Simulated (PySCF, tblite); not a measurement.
# C₆H₁₃GaOSi: geometry, infrared bands and NMR shifts

Wanted: the infrared bands and NMR shifts of C₆H₁₃GaOSi (`C=[C]([GaH][O][SiH3])C1CCC1`), by calculation.

Programs: tblite 0.8.0 and PySCF 2.14.0, with density-fitted response routines of our own. Each step states its level of theory. These are calculated values for one molecule in the gas phase, unless marked as measured. Atoms count from 0, in the outputs and in this text.

## (1) Starting geometry

22 atoms, charge 0, multiplicity 1; geometry from: force field or distance geometry start.

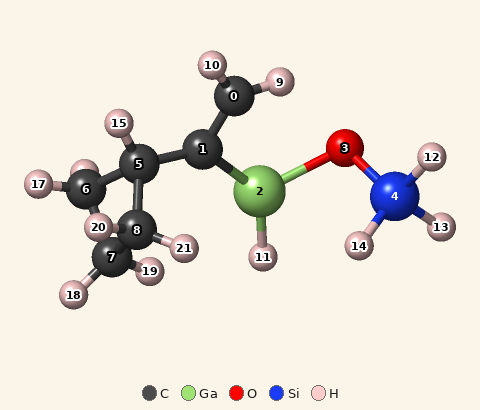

The starting geometry (carbon dark grey, gallium green, oxygen red, silicon blue, hydrogen pink), atoms numbered.

## (2) Geometry optimisation with GFN2-xTB

The job: settings as JSON, then the geometry in Å.

```
{"job": {"kind": "relax", "xc": "GFN2-xTB", "basis": "xTB"}, "charge": 0, "multiplicity": 1}
C      0.327400     1.791100    -1.194100
C     -0.204200     0.603700    -0.853300
Ga     1.218600    -0.779100    -1.190400
O      2.955700    -0.020400    -1.763800
Si     3.828300     0.011200    -0.270900
C     -1.581400     0.602100    -0.329700
C     -2.492400    -0.503100    -0.753700
C     -1.968300    -1.286200     0.442000
C     -1.717200     0.055200     1.097400
H      1.311300     1.888300    -1.575400
H     -0.271400     2.700400    -1.092400
H      1.480600    -2.335100    -0.928100
H      4.382500     1.358700     0.001800
H      4.957800    -0.945000    -0.459500
H      3.015200    -0.370600     0.871400
H     -2.130900     1.578400    -0.459800
H     -2.351700    -0.937800    -1.740500
H     -3.547400    -0.213100    -0.528100
H     -2.731600    -1.929500     0.924500
H     -1.069300    -1.865800     0.186400
H     -2.626100     0.504200     1.579200
H     -0.795800     0.111700     1.698800
```

Run with:

```console
> OMP_NUM_THREADS=1 python probes_run.py task.json out
```

The driver reads the jobs from task.json and runs them one after another.

Output:

```text
step      E/eV     max force
  0    -719.90158    2.872
  1    -720.24270    1.914
  2    -720.39143    1.040
  3    -720.46407    1.030
  4    -720.54063    0.673
  5    -720.57692    0.651
  6    -720.62636    0.549
  7    -720.64815    0.580
  8    -720.68499    0.459
  9    -720.70606    0.357
 10    -720.73480    0.438
 11    -720.76740    0.527
 12    -720.81673    0.670
 13    -720.87311    0.733
 14    -720.92490    0.620
 15    -720.96553    0.467
 16    -720.99240    0.572
 17    -721.02283    0.501
 18    -721.05678    0.392
 19    -721.08377    0.472
 20    -721.11328    0.423
 21    -721.13924    0.334
 22    -721.15555    0.307
 23    -721.16523    0.369
 24    -721.17384    0.253
 25    -721.18107    0.165
 26    -721.18902    0.210
 27    -721.19446    0.193
 28    -721.20136    0.221
 29    -721.20707    0.181
 30    -721.21221    0.137
 31    -721.21648    0.156
 32    -721.22082    0.140
 33    -721.22551    0.160
 34    -721.23098    0.149
 35    -721.23667    0.158
 36    -721.24135    0.131
 37    -721.24458    0.120
 38    -721.24683    0.086
 39    -721.24856    0.083
 40    -721.25007    0.093
 41    -721.25134    0.121
 42    -721.25229    0.058
 43    -721.25296    0.048
 44    -721.25345    0.042
 45    -721.25382    0.051
 46    -721.25423    0.045
 47    -721.25452    0.040
 48    -721.25475    0.029
 49    -721.25498    0.032
 50    -721.25524    0.035
 51    -721.25550    0.039
 52    -721.25573    0.033
 53    -721.25594    0.038
 54    -721.25614    0.038
 55    -721.25635    0.037
 56    -721.25657    0.042
 57    -721.25682    0.039
 58    -721.25713    0.045
 59    -721.25750    0.040
 60    -721.25786    0.056
 61    -721.25820    0.062
 62    -721.25852    0.047
 63    -721.25881    0.044
 64    -721.25907    0.034
 65    -721.25930    0.037
 66    -721.25956    0.048
 67    -721.25989    0.048
 68    -721.26026    0.044
 69    -721.26058    0.036
 70    -721.26084    0.036
 71    -721.26112    0.042
 72    -721.26150    0.046
 73    -721.26192    0.041
 74    -721.26230    0.044
 75    -721.26261    0.037
 76    -721.26294    0.041
 77    -721.26339    0.047
 78    -721.26399    0.051
 79    -721.26468    0.057
 80    -721.26539    0.071
 81    -721.26616    0.079
 82    -721.26701    0.071
 83    -721.26793    0.068
 84    -721.26889    0.069
 85    -721.26984    0.067
 86    -721.27067    0.063
 87    -721.27112    0.066
 88    -721.27129    0.066
 89    -721.27185    0.049
 90    -721.27214    0.040
 91    -721.27261    0.043
 92    -721.27307    0.042
 93    -721.27360    0.041
 94    -721.27406    0.042
 95    -721.27442    0.042
 96    -721.27469    0.034
 97    -721.27493    0.037
 98    -721.27519    0.030
 99    -721.27547    0.036
100    -721.27578    0.040
101    -721.27611    0.041
102    -721.27646    0.042
103    -721.27684    0.036
104    -721.27728    0.043
105    -721.27780    0.055
106    -721.27842    0.064
107    -721.27918    0.075
108    -721.28005    0.064
109    -721.28083    0.060
110    -721.28153    0.058
111    -721.28215    0.049
112    -721.28291    0.053
113    -721.28355    0.048
114    -721.28464    0.067
115    -721.28586    0.070
116    -721.28677    0.050
117    -721.28698    0.050
118    -721.28748    0.036
119    -721.28767    0.024
120    -721.28791    0.023
121    -721.28809    0.028
122    -721.28838    0.034
123    -721.28862    0.031
124    -721.28882    0.024
125    -721.28898    0.023
126    -721.28914    0.025
127    -721.28935    0.026
128    -721.28960    0.032
129    -721.28986    0.033
130    -721.29009    0.032
131    -721.29028    0.027
132    -721.29048    0.029
133    -721.29072    0.030
134    -721.29095    0.033
135    -721.29118    0.035
136    -721.29144    0.038
137    -721.29178    0.042
138    -721.29218    0.041
139    -721.29268    0.051
140    -721.29320    0.047
141    -721.29370    0.038
142    -721.29404    0.045
143    -721.29443    0.053
144    -721.29473    0.047
145    -721.29504    0.038
146    -721.29540    0.040
147    -721.29577    0.038
148    -721.29607    0.038
149    -721.29635    0.032
150    -721.29658    0.036
151    -721.29680    0.036
152    -721.29705    0.037
153    -721.29733    0.048
154    -721.29765    0.043
155    -721.29801    0.042
156    -721.29840    0.038
157    -721.29884    0.034
158    -721.29913    0.038
159    -721.29953    0.042
160    -721.29993    0.045
161    -721.30039    0.040
162    -721.30087    0.044
163    -721.30134    0.047
164    -721.30172    0.045
165    -721.30202    0.042
166    -721.30226    0.028
167    -721.30248    0.026
168    -721.30264    0.021
169    -721.30278    0.022
170    -721.30287    0.023
171    -721.30294    0.021
172    -721.30300    0.018
173    -721.30305    0.014
174    -721.30310    0.018
175    -721.30314    0.016
176    -721.30318    0.015
177    -721.30323    0.014
178    -721.30327    0.016
179    -721.30331    0.015
180    -721.30336    0.013
181    -721.30340    0.012
182    -721.30344    0.013
183    -721.30349    0.016
184    -721.30355    0.020
185    -721.30364    0.019
186    -721.30375    0.026
187    -721.30389    0.030
188    -721.30407    0.042
189    -721.30434    0.057
190    -721.30471    0.061
191    -721.30519    0.051
192    -721.30564    0.055
193    -721.30622    0.074
194    -721.30695    0.077
195    -721.30809    0.072
196    -721.30865    0.051
197    -721.30909    0.037
198    -721.30925    0.030
199    -721.30933    0.030
200    -721.30940    0.018
201    -721.30946    0.018
202    -721.30950    0.012
203    -721.30952    0.010
204    -721.30954    0.010
```

Hardware: 1 thread of Arm Neoverse N1, shared host.

Along the way: (not every step is listed)

```csv
step,energy from step 0 (eV),largest force (eV/Å)
0,0.0000,2.8724
1,-0.3411,1.9142
2,-0.4899,1.0396
3,-0.5625,1.0303
4,-0.6390,0.6729
5,-0.6753,0.6509
6,-0.7248,0.5485
7,-0.7466,0.5798
8,-0.7834,0.4591
27,-1.2929,0.1934
46,-1.3527,0.0449
65,-1.3577,0.0371
84,-1.3673,0.0691
103,-1.3753,0.0362
122,-1.3868,0.0344
141,-1.3921,0.0378
160,-1.3984,0.0450
179,-1.4017,0.0154
198,-1.4077,0.0302
199,-1.4078,0.0299
200,-1.4078,0.0185
201,-1.4079,0.0183
202,-1.4079,0.0118
203,-1.4079,0.0097
204,-1.4080,0.0098
```

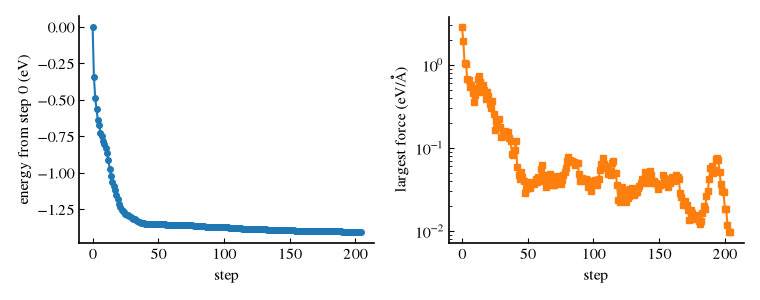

Energy and largest force along the relaxation.

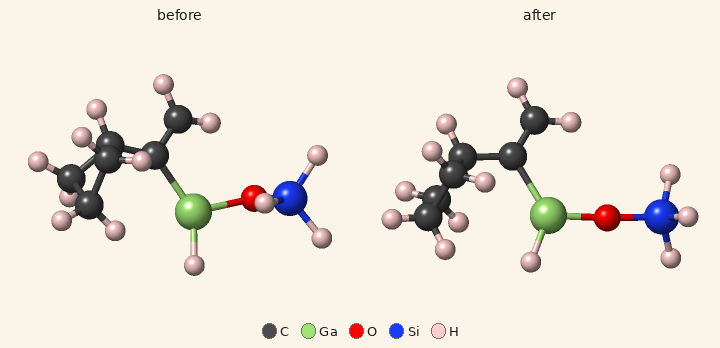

Before and after, at one scale.

Close pairs (by a distance rule), those that changed most:

```csv
bond,before (Å),after (Å),change (Å)
Ga2–O3,1.980,1.752,-0.228
O3–Si4,1.730,1.626,-0.104
C5–C6,1.494,1.542,+0.049
C5–H15,1.128,1.093,-0.035
C8–H20,1.122,1.088,-0.035
C6–H17,1.117,1.088,-0.029
Ga2–H11,1.600,1.571,-0.028
Si4–H13,1.492,1.466,-0.026
```

The final coordinates are the input of the step that follows.

## (3) Harmonic vibrations with GFN2-xTB

The job: settings as JSON, then the geometry in Å.

```
{"job": {"kind": "ir", "xc": "GFN2-xTB", "basis": "xTB"}, "charge": 0, "multiplicity": 1}
C      0.251726     2.093231    -0.899252
C     -0.233044     0.916221    -0.531519
Ga     1.042414    -0.626158    -0.186250
O      2.764591    -0.373060    -0.388714
Si     4.341750    -0.039825    -0.601607
C     -1.681944     0.612696    -0.341205
C     -2.150606    -0.663696    -1.069393
C     -2.443376    -1.336281     0.277326
C     -2.003107    -0.061998     1.008395
H      1.319239     2.236842    -1.017208
H     -0.372477     2.955335    -1.097966
H      0.723280    -2.099268     0.258040
H      4.443698     1.278021    -1.240031
H      4.893301    -1.088818    -1.463898
H      4.962297    -0.035606     0.725991
H     -2.289577     1.495595    -0.554586
H     -1.353056    -1.144620    -1.648335
H     -3.018120    -0.525362    -1.711197
H     -3.486089    -1.608138     0.429129
H     -1.817420    -2.204526     0.484222
H     -2.784350     0.428675     1.584911
H     -1.119540    -0.189875     1.645106
```

Output:

```text
mode    cm-1     km/mol
  1       5.7      0.03
  2      24.5      0.00
  3      46.3      0.09
  4      64.3      0.01
  5      76.4      0.82
  6     110.7      4.23
  7     120.9      5.38
  8     147.4      9.68
  9     176.7      3.05
 10     263.3     11.74
 11     314.1     52.17
 12     338.1     35.68
 13     413.5      8.13
 14     463.8      2.44
 15     470.1     27.59
 16     584.7    226.64
 17     615.0     52.20
 18     616.7     65.72
 19     704.6      0.54
 20     749.8      1.32
 21     771.4    207.47
 22     774.7      5.99
 23     779.2    217.22
 24     811.9      0.07
 25     818.0    528.59
 26     870.2      1.88
 27     903.5     30.31
 28     937.8    477.11
 29     991.6      0.31
 30    1014.2      3.26
 31    1026.6      0.31
 32    1044.6      0.00
 33    1069.9      0.01
 34    1100.0      4.68
 35    1165.5      9.60
 36    1182.0      0.14
 37    1190.5     15.79
 38    1215.0      0.04
 39    1241.3      0.10
 40    1251.0      1.23
 41    1261.1      0.47
 42    1277.9      2.94
 43    1393.9      0.50
 44    1451.7      1.43
 45    1452.1      0.61
 46    1474.1     10.40
 47    1566.0    578.95
 48    1661.6      0.64
 49    2194.1    369.20
 50    2213.6    413.37
 51    2229.2    118.08
 52    2893.2     29.08
 53    2896.1     64.70
 54    2939.5     59.59
 55    2979.5     19.27
 56    3005.0     19.07
 57    3010.2     37.13
 58    3018.7     85.20
 59    3019.1     26.37
 60    3041.2     68.14
```

Which atoms move in the most intense modes:

```csv
cm⁻¹,km/mol,atoms
585,226.6,H11 95 %
771,207.5,"H14 51 %, H13 41 %"
779,217.2,"H12 60 %, H13 22 %, H14 13 %"
818,528.6,"H12 31 %, H13 28 %, H14 27 %, Si4 13 %"
938,477.1,"O3 75 %, Si4 19 %"
1566,579.0,H11 95 %
2194,369.2,H12 86 %
2214,413.4,"H13 51 %, H14 44 %"
```

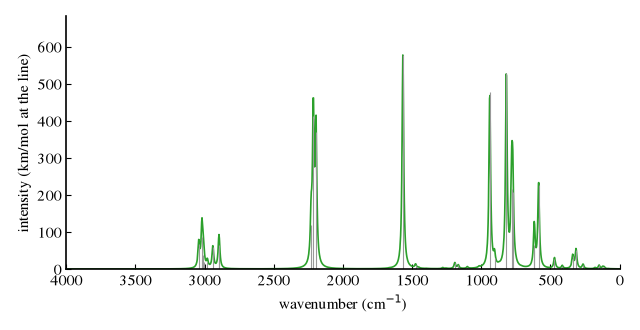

The infrared spectrum from these modes, unscaled. Lines are broadened to a width of 14 cm⁻¹ (Lorentzian).

## (4) NMR shieldings: PBE0/pcSseg-1

Settings changed since step 3:

```diff
@@ -1,2 +1,2 @@
-{"job": {"kind": "ir", "xc": "GFN2-xTB", "basis": "xTB"}, "charge": 0, "multiplicity": 1}
+{"job": {"kind": "nmr", "xc": "PBE0", "basis": "pcSseg-1"}, "charge": 0, "multiplicity": 1}
 C      0.251726     2.093231    -0.899252
```

With the program's defaults for keys left out, this is: GIAO PBE0/pcSseg-1 NMR shielding, non-relativistic, gas phase.

Output:

```text
coarse grid: 82224 points
cycle   1  E = -2524.8101488873  dE =  4.624e-01  |g| = 1.313e+00  |ddm| = 4.467e+00
cycle   2  E = -2524.2394059519  dE =  5.707e-01  |g| = 2.148e+00  |ddm| = 2.194e+00
cycle   3  E = -2525.0064133692  dE = -7.670e-01  |g| = 3.932e-01  |ddm| = 1.703e+00
cycle   4  E = -2525.0338611040  dE = -2.745e-02  |g| = 1.071e-01  |ddm| = 3.261e-01
cycle   5  E = -2525.0352568500  dE = -1.396e-03  |g| = 2.847e-02  |ddm| = 9.496e-02
cycle   6  E = -2525.0354077184  dE = -1.509e-04  |g| = 1.213e-02  |ddm| = 3.219e-02
cycle   7  E = -2525.0354431112  dE = -3.539e-05  |g| = 2.994e-03  |ddm| = 1.239e-02
cycle   8  E = -2525.0354451209  dE = -2.010e-06  |g| = 7.096e-04  |ddm| = 3.369e-03
final grid: 173512 points
cycle   9  E = -2525.0354753939  dE = -2.464e-09  |g| = 9.167e-04  |ddm| = 3.082e-03
cycle  10  E = -2525.0354751698  dE =  2.241e-07  |g| = 1.313e-03  |ddm| = 1.986e-03
cycle  11  E = -2525.0354755926  dE = -4.228e-07  |g| = 1.880e-04  |ddm| = 1.263e-03
cycle  12  E = -2525.0354756013  dE = -8.716e-09  |g| = 1.213e-05  |ddm| = 1.483e-04
cycle  13  E = -2525.0354756013  dE = -3.911e-11  |g| = 7.134e-06  |ddm| = 2.121e-05
converged SCF energy = -2525.0354756013

GIAO shielding tensors (ppm)
atom      isotropic    diamagn.    paramagn.     s11        s22        s33       span
  0 C       59.042     254.442    -195.400    -45.652     73.227    149.550    195.202
  1 C       10.266     263.957    -253.691    -86.210     -9.897    126.906    213.116
  2 Ga    1386.379    2641.222   -1254.843   1255.985   1288.759   1614.395    358.410
  3 O      267.076     405.935    -138.859    188.770    203.755    408.704    219.933
  4 Si     388.532     880.499    -491.967    344.405    350.599    470.593    126.188
  5 C      144.177     248.188    -104.012    134.776    143.884    153.870     19.094
  6 C      154.190     252.667     -98.477    133.444    151.134    177.991     44.547
  7 C      169.169     251.426     -82.257    161.063    164.702    181.743     20.681
  8 C      154.275     250.323     -96.049    133.651    151.051    178.122     44.471
  9 H       26.047      32.753      -6.706     22.731     24.470     30.940      8.209
 10 H       25.887      31.723      -5.836     23.331     24.481     29.848      6.518
 11 H       25.387      28.725      -3.338     18.446     21.915     35.800     17.355
 12 H       26.202      29.322      -3.120     22.323     25.072     31.212      8.889
 13 H       26.245      28.188      -1.943     22.678     24.515     31.543      8.865
 14 H       26.271      28.770      -2.499     22.755     24.495     31.564      8.810
 15 H       28.844      34.012      -5.168     25.106     28.462     32.964      7.858
 16 H       30.037      31.287      -1.251     26.855     29.923     33.333      6.478
 17 H       28.949      30.774      -1.825     26.039     26.446     34.363      8.324
 18 H       29.518      29.132       0.386     26.128     26.370     36.055      9.927
 19 H       29.292      30.212      -0.919     25.263     28.514     34.099      8.836
 20 H       28.952      30.929      -1.976     26.033     26.458     34.366      8.333
 21 H       30.038      31.413      -1.375     26.876     29.883     33.354      6.478
```

Wall time 2.1 min (1 thread of Arm Neoverse N1, shared host); peak memory 1.1 GiB.

The references, computed at this level on geometries of the same kind, shield at (ppm): ¹H TMS 31.72, ¹³C TMS 186.9, ²⁹Si TMS 349.2, ¹⁷O H2O 336.1. Their shielding less the atom's gives the shift. The references are single molecules in the gas phase, so shifts against H2O, NH3, PH3, H3PO4 or CFCl3 are not on the usual liquid scales and can be off by tens of ppm. Atoms listed in one row are averaged.

```csv
atoms,environment,σ (ppm),δ (ppm)
C1,fully substituted alkene carbon,10.3,176.7
C0,terminal =CH2 carbon,59.0,127.9
C5,allylic sp3 CH,144.2,42.7
"C6, C8",sp3 CH2 in a ring,154.2,32.7
C7,sp3 CH2 in a ring,169.2,17.8
H11,"hydrogen on a Ga bonded to C, O",25.39,6.33
H10,hydrogen on a terminal =CH2 carbon,25.89,5.83
H9,hydrogen on a terminal =CH2 carbon,26.05,5.67
"H12, H13, H14",hydrogen on a silicon bonded to O,26.24,5.48
H15,hydrogen on an allylic sp3 CH,28.84,2.87
"H17, H20",hydrogen on an sp3 CH2 in a ring,28.95,2.77
H19,hydrogen on an sp3 CH2 in a ring,29.29,2.42
H18,hydrogen on an sp3 CH2 in a ring,29.52,2.20
"H16, H21",hydrogen on an sp3 CH2 in a ring,30.04,1.68
Ga2,"Ga bonded to C, O, H",1386,–
O3,"oxygen bonded to Ga, Si",267.1,69.0
Si4,"silicon bonded to O, 3 H",388.5,-39.4
```

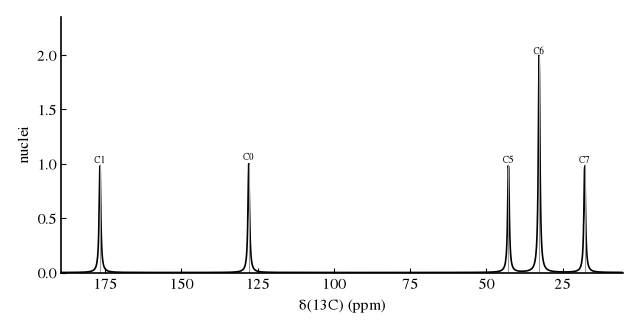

¹³C lines at the computed shifts, without couplings. Lines are broadened to a width of 0.64 ppm (Lorentzian).

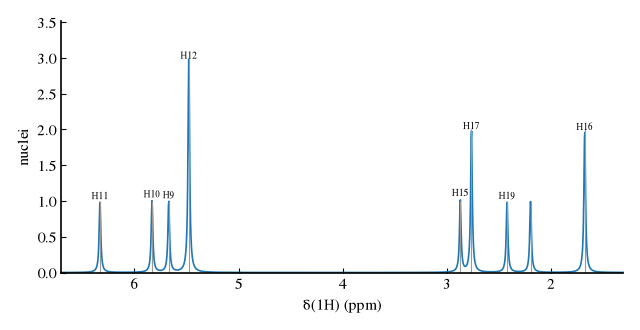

¹H lines at the computed shifts, without couplings. Lines are broadened to a width of 0.02 ppm (Lorentzian).

The run also stored atomic charges by several schemes (e):

```csv
atoms,Mulliken,IAO,Hirshfeld,ESP fit
C0,-0.08,-0.29,-0.10,-0.43
C1,-0.55,-0.23,-0.10,-0.31
Ga2,0.91,0.74,0.50,0.95
O3,-0.85,-0.84,-0.37,-0.66
Si4,0.74,0.89,0.37,0.60
C5,-0.27,-0.11,-0.03,0.20
"C6, C8",-0.16,-0.26,-0.07,-0.18
C7,-0.22,-0.27,-0.07,-0.10
```

IAO charges:

C0 -0.29; C1 -0.23; Ga2 0.74; O3 -0.84; Si4 0.89; C5 -0.11; C6 -0.26; C7 -0.27; C8 -0.26; H9 0.15; H10 0.14; H11 -0.15; H12 -0.16; H13 -0.15; H14 -0.15; H15 0.13; H16 0.13; H17 0.14; H18 0.14; H19 0.14; H20 0.14; H21 0.13

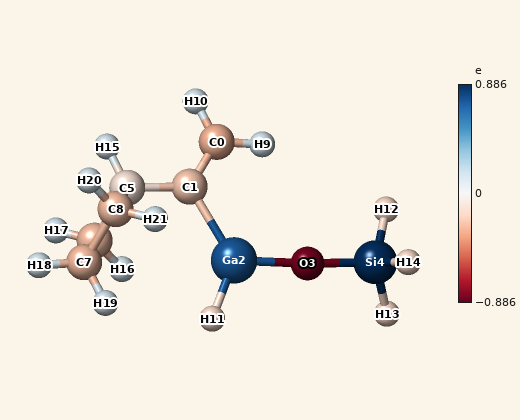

IAO charges, as colours on the atoms.

Mayer bond orders: C0–C1 2.00, C1–Ga2 0.71, Ga2–O3 0.75, O3–Si4 0.98, C1–C5 0.96, C5–C6 1.00, C6–C7 1.05, C7–C8 1.05, C8–C5 1.00.

Ring of atoms C5, C6, C7, C8: NICS(0) 2.4, NICS(1) 0.9, NICS(1)zz 2.5 ppm (means of both faces).

## (5) What came out

| quantity | value |
| --- | --- |
| strongest single infrared mode (GFN2-xTB) | 1566 cm⁻¹, 579 km/mol |
| zero-point energy (GFN2-xTB) | 102.1 kcal/mol |
| ¹³C shifts against TMS (PBE0/pcSseg-1, means over atoms taken as alike) | 176.7, 127.9, 42.7, 32.7, 17.8 ppm |
| ¹H shifts against TMS (PBE0/pcSseg-1, means over atoms taken as alike) | 6.33, 5.83, 5.67, 5.48, 2.87, 2.77, 2.42, 2.20, 1.68 ppm |
| ¹⁷O shifts against H2O (PBE0/pcSseg-1) | 69.0 ppm |
| ²⁹Si shifts against TMS (PBE0/pcSseg-1) | -39.4 ppm |
| shieldings of Ga (PBE0/pcSseg-1) | Ga2 1386.4 ppm |

**Reading.** Over 204 steps the energy fell by 1.408 eV; of the close pairs, Ga2–O3 changed most, 1.980 to 1.752 Å. All 60 modes are real, so the xTB geometry is a minimum. The strongest single mode, at 1566 cm⁻¹, moves mainly H11. Unscaled tight-binding wavenumbers are off by several per cent, some by more. Its intensities can rank the bands wrongly. At PBE0/pcSseg-1: The widest tensor belongs to Ga2: span 358 ppm, with a paramagnetic part of -1255 ppm. Spin-orbit coupling is left out, which matters for shieldings and couplings at and beside the heavy atoms.
